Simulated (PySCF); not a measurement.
# C2H5BCl2GeO: excited-state calculation

System: C2H5BCl2GeO, SMILES C[C](=O)[GeH2][B](Cl)Cl.
Method: TDDFT BP86/def2-SVPD, vertical, gas phase, core orbitals frozen in the response (PySCF 2.14.0).

The geometry comes from this level: GFN2-xTB. It belongs to a series of runs on one base structure; here: BP86/def2-SVPD; 6 states.

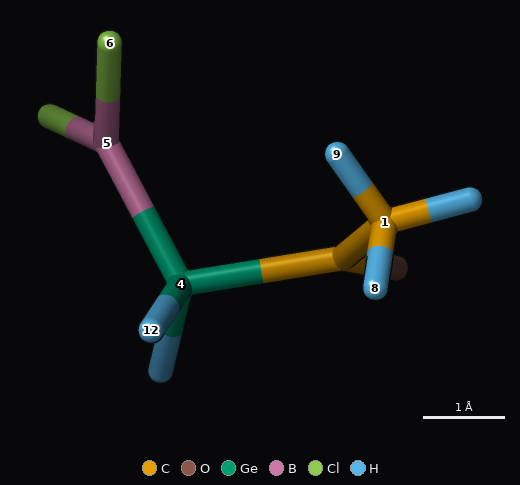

*The input geometry (stick view, seen at a tilt; atoms are numbered from 1 in the order of the input). Sticks mark near contacts.*

Bond lengths as drawn: B–Cl 1.70 to 1.71 Å, B–Ge 2.02 Å, C–C 1.50 Å, C–Ge 2.02 Å, C–H 1.09 Å, C–O 1.20 Å and Ge–H 1.50 Å.

### Input file
```
{"job": {"kind": "uv", "xc": "BP86", "basis": "def2-SVPD", "nstates": 6, "ntriplets": 5, "tda": false}, "charge": 0, "multiplicity": 1}
C     -1.839749    -0.487036     0.004089
C     -0.882225     0.416213    -0.705121
O     -1.024406     0.801557    -1.833310
Ge     0.775845     0.916951     0.341075
B      2.170212    -0.522721     0.072221
Cl     1.894022    -2.079684     0.731812
Cl     3.545604    -0.269896    -0.900504
H     -2.257730     0.054899     0.851308
H     -1.289267    -1.342060     0.396853
H     -2.638743    -0.819025    -0.655272
H      1.200586     2.279935    -0.104644
H      0.347048     1.050180     1.775465
```

The first line tells a small driver script what to run in PySCF; the rest is the geometry in Å.

Launched with:
```bash
OMP_NUM_THREADS=1 python <driver script> task.json out
```

### The program's output
```
coarse grid: 53128 points
cycle   1  E = -3176.2928213568  dE =  2.090e-01  |g| = 9.384e-01  |ddm| = 4.891e+00
cycle   2  E = -3173.6451588183  dE =  2.648e+00  |g| = 2.882e+00  |ddm| = 3.386e+00
cycle   3  E = -3176.2965082949  dE = -2.651e+00  |g| = 7.482e-01  |ddm| = 3.196e+00
cycle   4  E = -3176.4452446030  dE = -1.487e-01  |g| = 1.381e-01  |ddm| = 1.027e+00
cycle   5  E = -3176.4453535461  dE = -1.089e-04  |g| = 1.424e-01  |ddm| = 3.728e-01
cycle   6  E = -3176.4504631832  dE = -5.110e-03  |g| = 3.560e-02  |ddm| = 2.277e-01
cycle   7  E = -3176.4508480160  dE = -3.848e-04  |g| = 1.220e-02  |ddm| = 8.187e-02
cycle   8  E = -3176.4508880196  dE = -4.000e-05  |g| = 2.309e-03  |ddm| = 2.035e-02
cycle   9  E = -3176.4508892781  dE = -1.258e-06  |g| = 7.163e-04  |ddm| = 4.798e-03
final grid: 108224 points
cycle  10  E = -3176.4508164529  dE =  2.796e-07  |g| = 1.479e-03  |ddm| = 1.035e-02
cycle  11  E = -3176.4508139487  dE =  2.504e-06  |g| = 3.485e-03  |ddm| = 7.285e-03
cycle  12  E = -3176.4508168966  dE = -2.948e-06  |g| = 7.436e-04  |ddm| = 4.959e-03
cycle  13  E = -3176.4508170401  dE = -1.435e-07  |g| = 6.212e-05  |ddm| = 7.476e-04
cycle  14  E = -3176.4508170410  dE = -9.059e-10  |g| = 1.291e-05  |ddm| = 1.034e-04
```

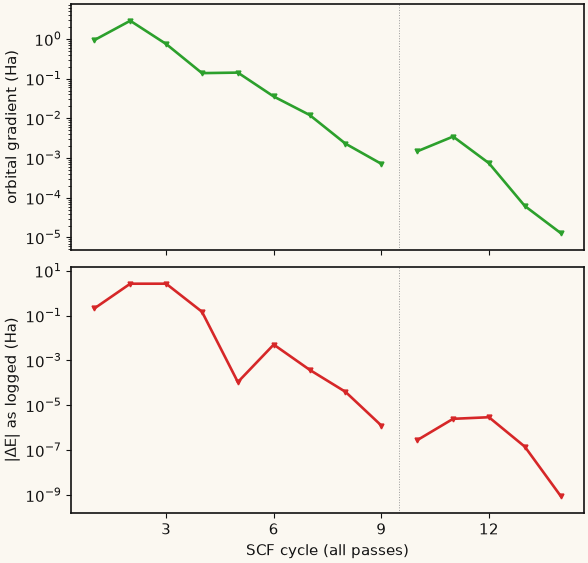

*Convergence of the self-consistent field: orbital gradient and size of the energy change against the SCF cycle. The dotted line marks the change from a coarse to the final integration grid.*

The first 9 cycles use a coarse grid, the final grid takes over at cycle 10, and the field converges after 14 cycles in all.

```
converged SCF energy = -3176.4508170410

Static polarisability (au): isotropic 110.019, principal 89.131 105.876 135.050

Singlet excitations
state   eV       nm        f      main configurations
  1   2.9667    417.9   0.08067   H->L 0.98
  2   3.7228    333.0   0.00615   H->L+1 0.99
  3   4.4231    280.3   0.00383   H-1->L 0.98
  4   4.8870    253.7   0.00095   H-2->L 0.99
  5   5.3205    233.0   0.02831   H-1->L+1 0.86, H->L+2 0.09
  6   5.4445    227.7   0.01342   H-3->L 0.90

Triplet excitations (Tamm-Dancoff, eV): 2.3535 3.2076 3.9019 4.7237 5.0286
```

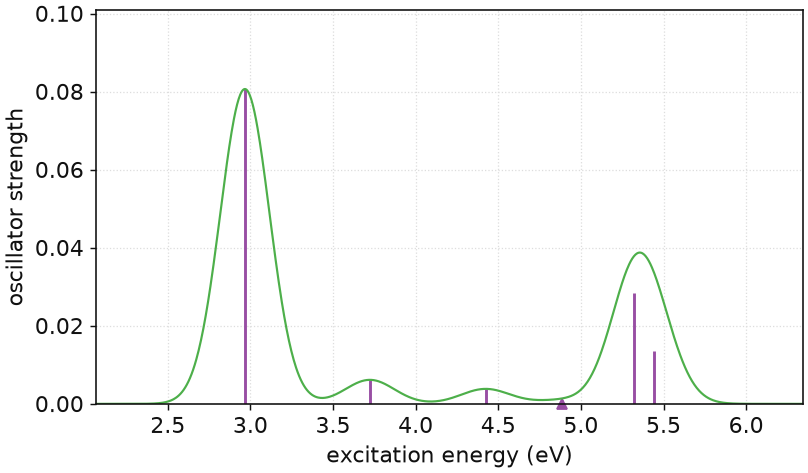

*Computed excitations as sticks (degenerate states added up, dark ones marked on the axis), with a Gaussian envelope of 0.35 eV full width at half maximum, scaled to the tallest.*

Of the 6 states the lowest lies at 2.97 eV (f = 0.081); the strongest line is at 2.97 eV, or 418 nm (f = 0.081).

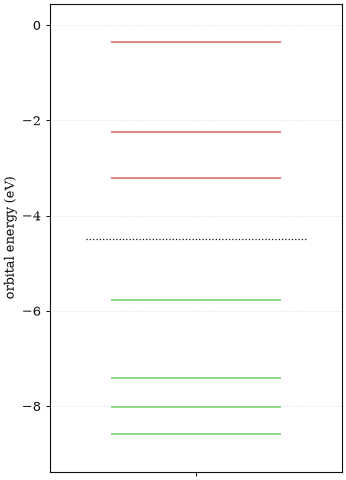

*Orbital energies near the frontier; the dotted line parts filled from empty levels, and levels within 0.02 eV of each other stand side by side.*

Highest filled −5.77 eV, lowest empty −3.21 eV, 2.56 eV apart.

### Key numbers

```csv
quantity,value
outcome,converged
total energy,−3176.450817 hartree
HOMO,−5.77 eV
LUMO,−3.21 eV
dipole moment,2.26 D
mean polarisability,110.02 a.u.
lowest singlet excitation,2.97 eV
hardware,"1 CPU thread, shared host"
wall time,74 s
peak memory,0.84 GiB
```

Settings chosen away from the usual ones: BP86/def2-SVPD; 6 states. Spin–orbit coupling is left out, which matters for the heavy atoms.

Hardware used: one thread of Arm Neoverse N1. The machine was shared with other jobs.
